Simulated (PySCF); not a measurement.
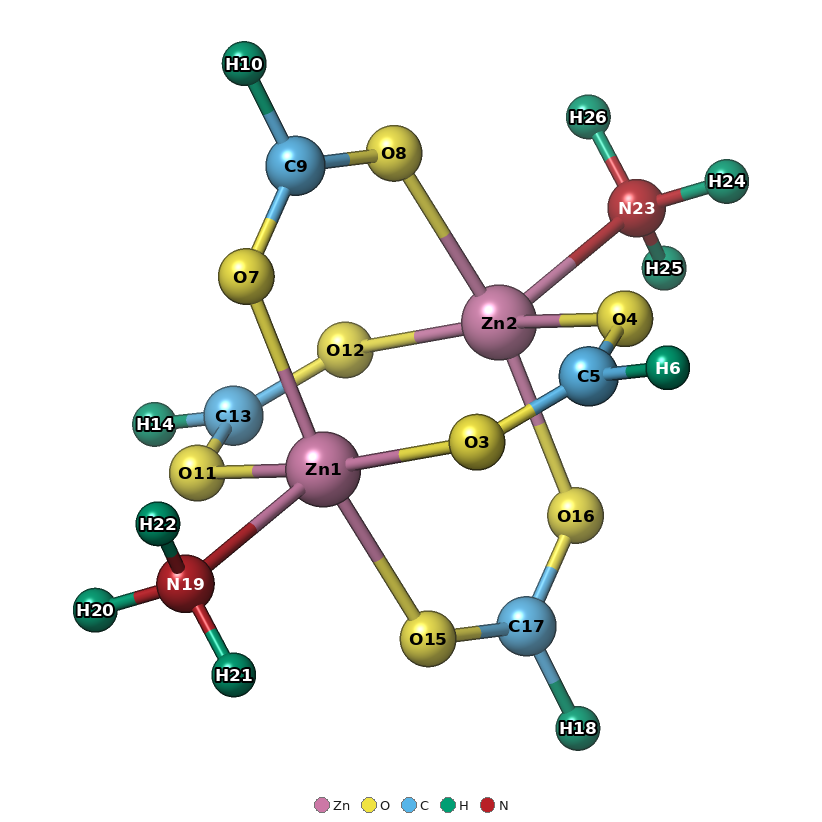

The geometry was computed by an optimisation with GFN2-xTB. No frequency run is at hand to confirm it as a minimum. Method: delta-SCF UKS SCAN, pcX-2 on the ionised atom, pcseg-1 elsewhere, spin-free X2C (atomic blocks) (PySCF 2.14.0).

Give the core-electron binding energies (to vacuum) of O8 1s, C9 1s, N19 1s.

```tsv
atom	level	binding energy (eV)
O8	1s	537.2
C9	1s	293.8
N19	1s	406.7
```

The geometry is semi-empirical. Around Zn such bond lengths and angles can be off by a tenth of an ångström or more and by several degrees, and values that hang on the shape move with them.

Cost: the PySCF run behind this (26 atoms in its input) took 5.6 min of wall time on one thread of Intel Xeon Platinum 8259CL, with a peak memory of 0.68 GiB. The host was shared with other jobs, which can slow a run.
